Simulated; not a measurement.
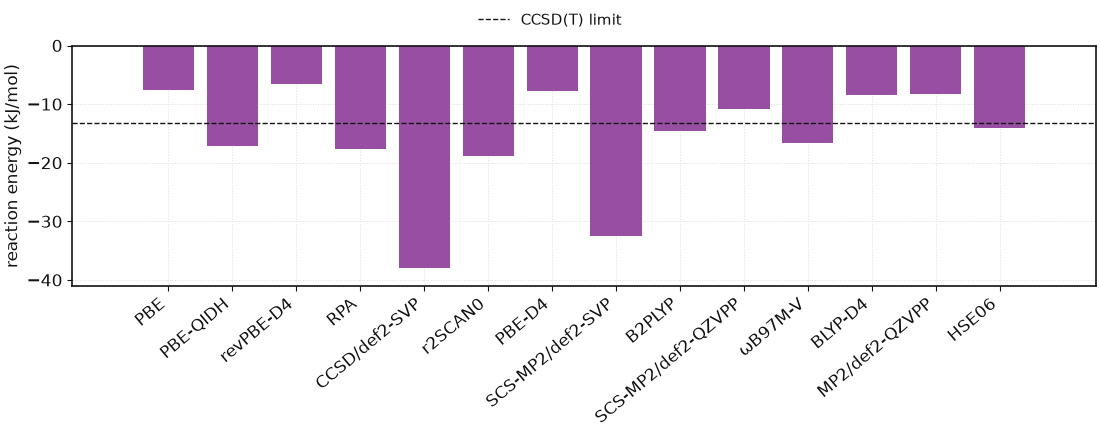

Electronic reaction energy of CHBrClF (FC(Cl)Br) + BH₃O (BO) → CH₃BClFO (BOC(F)Cl) + HBr (Br) (SMILES in brackets) at several levels (functionals in def2-TZVPP unless a basis is named), isolated molecules at PBE0-D4 triple-zeta geometries, minima by their frequencies, no zero-point or thermal terms. The line is frozen-core CCSD(T) at the basis limit (MP2 extrapolated from triple and quadruple zeta, plus CCSD(T) less MP2 in a smaller set). PBE-QIDH, RPA and B2PLYP hold a correlation term that converges slowly with the basis, so part of the distance to the limit is basis error. No dispersion term is added to PBE, PBE-QIDH, r2SCAN0, B2PLYP and HSE06. The distance of CCSD/def2-SVP, SCS-MP2/def2-SVP, SCS-MP2/def2-QZVPP and MP2/def2-QZVPP to the limit includes basis error. The limit lies 5.2 kJ/mol from CCSD(T)/def2-TZVPP, so the line itself is uncertain by a part of that.

What range do the values span, the line included?

Answer. From −38.0 kJ/mol (CCSD/def2-SVP) to −6.6 kJ/mol (revPBE-D4).

What do zero-point energy and temperature add?

Answer. Zero-point change −7.5 kJ/mol; at 298.15 K and 1 bar the CCSD(T) limit plus thermal terms gives an enthalpy of reaction of −19.6 and a free energy of −13.9 kJ/mol (harmonic PBE0-D4 modes, ideal gas).

Note: no scalar relativity up to krypton; outer-core shells are correlated without core-valence functions, which makes the correlated values less sure; one conformer of each flexible molecule.
